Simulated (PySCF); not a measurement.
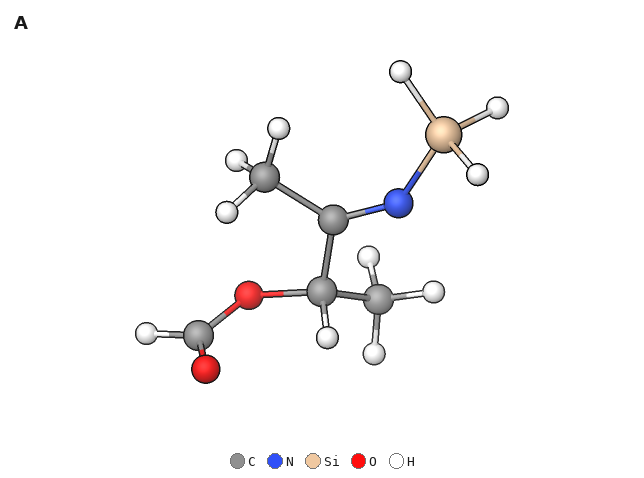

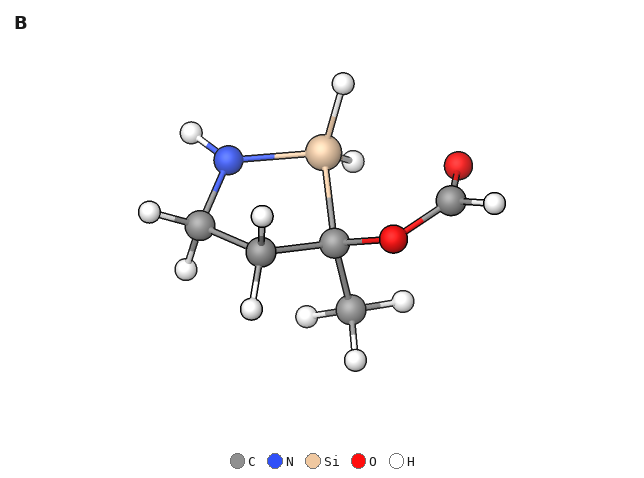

2 stationary structures of one formula. Geometries: GFN2-xTB. Electronic energies: PBE0/pcSseg-1 (PySCF 2.14.0), without zero-point energy. No frequency run is at hand to confirm each as a minimum. Each is one conformer, not always the lowest.

**Are they conformers, stereoisomers or constitutional isomers?**

They are constitutional isomers of C5H11NO2Si: A `C/C(=N\[SiH3])[C@H](C)OC=O`, B `C[C@]1(OC=O)CCN[SiH2]1`.

**Rank them by energy, lowest first.**

B is lowest; A lies 16.0 kcal/mol above it.

The geometry is semi-empirical. Around Si such bond lengths and angles can be off by a tenth of an ångström or more and by several degrees, and values that hang on the shape move with them.

Of two timed runs behind this (PBE0/pcSseg-1 NMR shielding; inputs of 20 atoms), the shorter took 36 s of wall time and the longer 38 s, on one thread of Arm Neoverse V2. The hosts were shared with other jobs.
